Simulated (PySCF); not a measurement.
**C2H5NOSi: one change and its effect**

System: C2H5NOSi.
Method of run A: TDDFT PBE0/def2-TZVP, vertical, gas phase, core orbitals frozen in the response (PySCF 2.14.0).

The geometry comes from this level: PBE0-D3(BJ)/def2-SVP. Text and figures count atoms from 1; the logs count them from 0 in places.

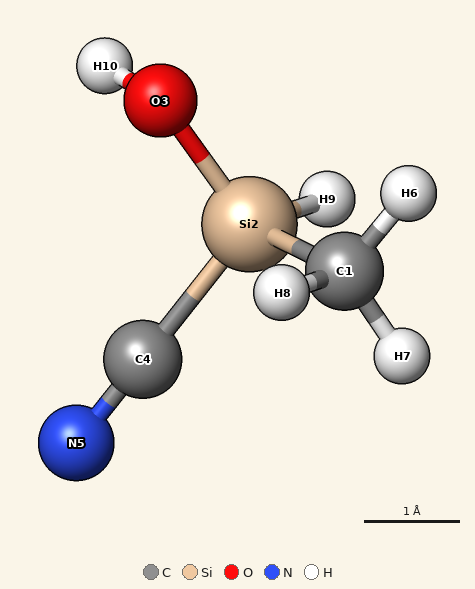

Figure 1. The structure as given in the input (ball-and-stick view, seen at a tilt; atoms are numbered from 1 in the order of the input). Bond lengths as drawn: C–H 1.10 Å, C–N 1.16 Å, C–Si 1.85 to 1.87 Å, H–O 0.96 Å, H–Si 1.49 Å and O–Si 1.66 Å.

Input file, run A:
```
{"job": {"kind": "uv", "xc": "PBE0", "basis": "def2-TZVP"}, "charge": 0, "multiplicity": 1}
C     -1.431089    -0.142707     0.055144
Si     0.365168     0.206561     0.329642
O      0.747892     1.616492    -0.452951
C      1.370318    -1.186376    -0.416168
N      1.990822    -2.046708    -0.885347
H     -2.044106     0.659910     0.492625
H     -1.719567    -1.097316     0.519917
H     -1.646790    -0.197768    -1.022255
H      0.758016     0.238249     1.766652
H      1.658276     1.923824    -0.409428
```

The first line tells a small driver script what to run in PySCF; the rest is the geometry in Å.

Command:
```bash
OMP_NUM_THREADS=1 python <driver script> task.json out
```

Hardware: 1 CPU thread, shared host.

Output (run A):
```
coarse grid: 9048 points
cycle   1  E = -498.3557374312  dE =  3.824e-01  |g| = 8.039e-01  |ddm| = 2.446e+00
cycle   2  E = -498.0988326839  dE =  2.569e-01  |g| = 1.394e+00  |ddm| = 1.299e+00
cycle   3  E = -498.4687262337  dE = -3.699e-01  |g| = 2.258e-01  |ddm| = 9.311e-01
cycle   4  E = -498.4775300263  dE = -8.804e-03  |g| = 1.060e-01  |ddm| = 1.479e-01
cycle   5  E = -498.4797523775  dE = -2.222e-03  |g| = 2.948e-02  |ddm| = 6.682e-02
cycle   6  E = -498.4799359669  dE = -1.836e-04  |g| = 4.092e-03  |ddm| = 1.912e-02
cycle   7  E = -498.4799399593  dE = -3.992e-06  |g| = 1.231e-03  |ddm| = 3.500e-03
final grid: 83408 points
cycle   8  E = -498.4730012329  dE = -2.910e-05  |g| = 7.532e-03  |ddm| = 2.570e-02
cycle   9  E = -498.4729892456  dE =  1.199e-05  |g| = 1.076e-02  |ddm| = 1.049e-02
cycle  10  E = -498.4730120781  dE = -2.283e-05  |g| = 2.119e-03  |ddm| = 6.468e-03
cycle  11  E = -498.4730129882  dE = -9.101e-07  |g| = 5.303e-04  |ddm| = 1.160e-03
cycle  12  E = -498.4730130362  dE = -4.799e-08  |g| = 2.030e-04  |ddm| = 3.526e-04
cycle  13  E = -498.4730130443  dE = -8.148e-09  |g| = 3.214e-05  |ddm| = 1.241e-04
cycle  14  E = -498.4730130446  dE = -2.384e-10  |g| = 6.785e-06  |ddm| = 2.773e-05
converged SCF energy = -498.4730130446

Static polarisability (au): isotropic 53.712, principal 45.425 50.607 65.102

Singlet excitations
state   eV       nm        f      main configurations
  1   6.7614    183.4   0.00275   H->L 0.70, H-3->L 0.10
  2   7.1484    173.4   0.00227   H-1->L 0.55, H->L 0.14, H-1->L+1 0.08
  3   7.2608    170.8   0.00939   H-2->L 0.39, H->L+1 0.25, H-2->L+1 0.18
  4   7.3391    168.9   0.00182   H-2->L+1 0.34, H-1->L+1 0.24, H-1->L 0.19
  5   7.7113    160.8   0.00224   H-3->L 0.74
  6   7.7779    159.4   0.00780   H-1->L+1 0.34, H-2->L+1 0.32, H->L+1 0.19
  7   8.1835    151.5   0.11496   H-3->L+1 0.45, H->L+1 0.34
  8   8.3208    149.0   0.01938   H-4->L 0.85
  9   8.8354    140.3   0.14677   H-4->L+1 0.53, H-1->L+1 0.12
 10   8.9256    138.9   0.04102   H-5->L 0.30, H-4->L+1 0.22, H->L+2 0.21

Triplet excitations (Tamm-Dancoff, eV): 5.6574 6.1230 6.1728 6.5354
```

The input of run B differs as follows (lines with − go, lines with + come):
```diff
-"basis": "def2-TZVP"
+"basis": "def2-TZVPD"
```

Predict how the results change.

The total energy of run B is 1.0 kcal/mol lower, which measures the change of settings and not a stability. The LUMO goes from −0.79 to −0.91 eV. The lowest excitation goes from 6.76 to 6.73 eV. The strongest computed line goes from 8.84 to 8.07 eV (the strongest in each run, whichever transition that is). The number of SCF iterations is the same. The basis functions go from 191 to 239.

Output (run B):
```
coarse grid: 9048 points
cycle   1  E = -498.3575695380  dE =  3.820e-01  |g| = 8.028e-01  |ddm| = 2.711e+00
cycle   2  E = -498.0941479628  dE =  2.634e-01  |g| = 1.404e+00  |ddm| = 1.487e+00
cycle   3  E = -498.4708262621  dE = -3.767e-01  |g| = 2.214e-01  |ddm| = 9.390e-01
cycle   4  E = -498.4791483345  dE = -8.322e-03  |g| = 1.068e-01  |ddm| = 1.561e-01
cycle   5  E = -498.4813965395  dE = -2.248e-03  |g| = 3.067e-02  |ddm| = 7.968e-02
cycle   6  E = -498.4815952439  dE = -1.987e-04  |g| = 4.058e-03  |ddm| = 1.985e-02
cycle   7  E = -498.4815991534  dE = -3.910e-06  |g| = 1.266e-03  |ddm| = 3.885e-03
final grid: 83408 points
cycle   8  E = -498.4746727926  dE = -3.015e-05  |g| = 7.578e-03  |ddm| = 9.989e-02
cycle   9  E = -498.4746602849  dE =  1.251e-05  |g| = 1.091e-02  |ddm| = 1.150e-02
cycle  10  E = -498.4746837477  dE = -2.346e-05  |g| = 2.169e-03  |ddm| = 6.679e-03
cycle  11  E = -498.4746847050  dE = -9.574e-07  |g| = 5.325e-04  |ddm| = 1.311e-03
cycle  12  E = -498.4746847529  dE = -4.785e-08  |g| = 2.086e-04  |ddm| = 4.018e-04
cycle  13  E = -498.4746847615  dE = -8.607e-09  |g| = 3.242e-05  |ddm| = 1.424e-04
cycle  14  E = -498.4746847617  dE = -2.445e-10  |g| = 6.990e-06  |ddm| = 3.565e-05
converged SCF energy = -498.4746847617

Static polarisability (au): isotropic 57.437, principal 49.269 54.642 68.399

Singlet excitations
state   eV       nm        f      main configurations
  1   6.7289    184.3   0.00252   H->L 0.72, H-3->L 0.09
  2   7.1080    174.4   0.00223   H-1->L 0.56, H->L 0.13, H-1->L+1 0.09
  3   7.2248    171.6   0.01106   H-2->L 0.41, H->L+1 0.25, H-2->L+1 0.12
  4   7.3052    169.7   0.00163   H-2->L+1 0.34, H-1->L+1 0.22, H-1->L 0.18
  5   7.6527    162.0   0.00318   H-3->L 0.67, H-1->L+1 0.09
  6   7.7253    160.5   0.01151   H-2->L+1 0.30, H-1->L+1 0.28, H->L+1 0.20
  7   8.0732    153.6   0.12980   H-3->L+1 0.36, H->L+1 0.34, H-1->L+1 0.11
  8   8.2206    150.8   0.02812   H-4->L 0.65, H-1->L+2 0.12, H->L+2 0.09
  9   8.4046    147.5   0.00129   H->L+2 0.75, H-4->L 0.08
 10   8.5956    144.2   0.07786   H-1->L+2 0.29, H-4->L 0.14, H-4->L+1 0.11

Triplet excitations (Tamm-Dancoff, eV): 5.6493 6.1080 6.1589 6.5180
```

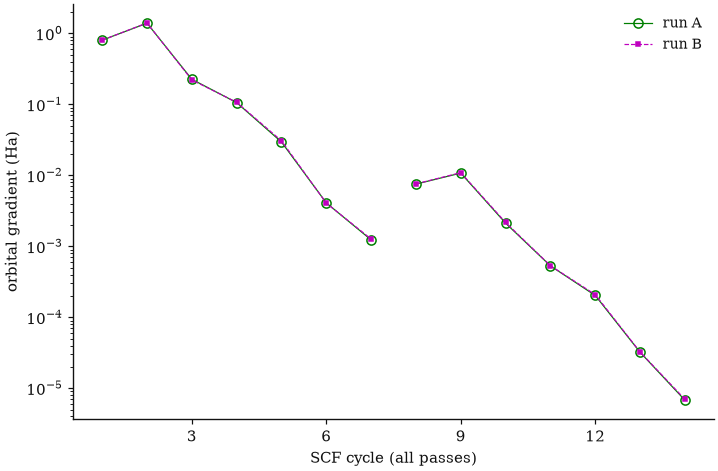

Figure 2. Convergence of the two runs: orbital gradient against the SCF cycle. A break in a curve parts two SCF passes (coarse and final grid). Run A takes 14 cycles in all, and run B takes 14.

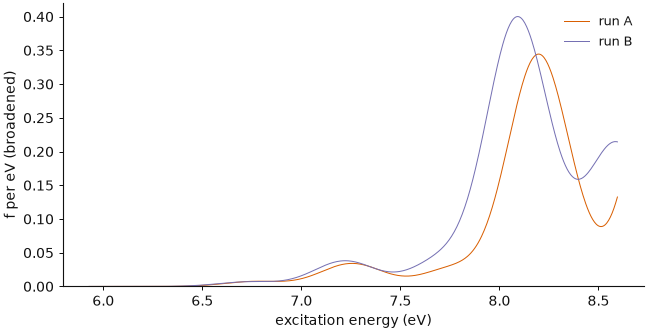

Figure 3. Absorption of the two runs from their computed states, each broadened by a Gaussian of 0.35 eV full width; the range ends where the shorter list of states ends.

The two runs side by side:

| quantity | run A | run B |
| --- | --- | --- |
| outcome | converged | converged |
| total energy (hartree) | −498.473013 | −498.474685 |
| HOMO (eV) | −9.31 | −9.33 |
| LUMO (eV) | −0.79 | −0.91 |
| dipole moment (D) | 3.32 | 3.34 |
| lowest excitation (eV) | 6.76 | 6.73 |
| SCF iterations | 14 | 14 |
| strongest computed line (eV) | 8.84 | 8.07 |
| basis functions | 191 | 239 |
| wall time (shared host) | 29 s | 44 s |

Hardware for the timed runs behind this: one thread of Arm Neoverse N1. The machines were shared with other jobs.
